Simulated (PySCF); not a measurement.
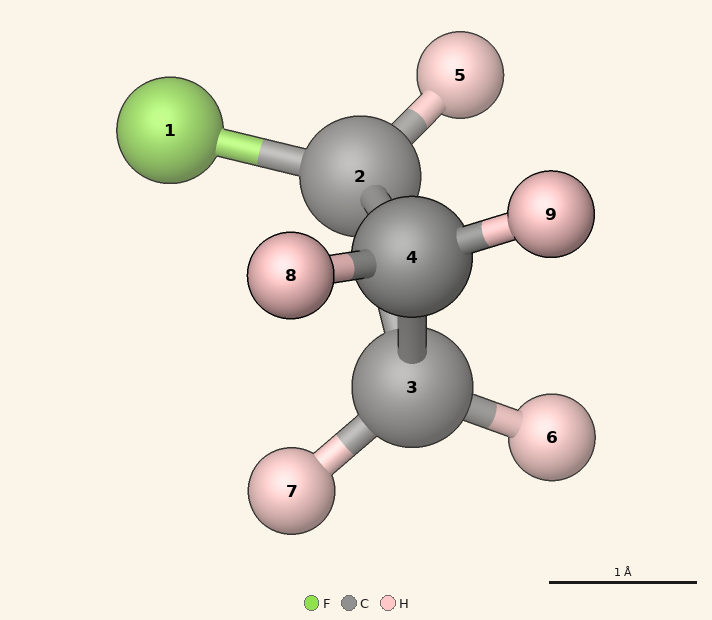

Orthographic view. Distant atoms are faded towards the background colour. The computed structure is the end point of a PBE0-D3(BJ)/def2-SVP optimisation. No frequency run is at hand to confirm it as a minimum.

Write a Z-matrix (Å, degrees) in the order of the atom numbers, with these reference atoms: 2 to 1; 3 to 2, 1; 4 to 2, 1, 3; 5 to 2, 1, 3; 6 to 3, 2, 5; 7 to 3, 6, 2; 8 to 4, 2, 5; 9 to 4, 8, 2.

```
F  
C    1   1.358
C    2   1.486   1   117.8
C    2   1.487   1   117.9   3   -70.2
H    2   1.095   1   111.8   3   144.8
H    3   1.093   2   119.0   5     0.9
H    3   1.093   6   114.9   2   144.4
H    4   1.093   2   116.1   5   143.0
H    4   1.093   8   115.0   2   145.2
```

Timing: the PBE0-D3(BJ)/def2-SVP geometry optimisation behind this (9 atoms in its input) took 43 s of wall time on one thread (processor not recorded).
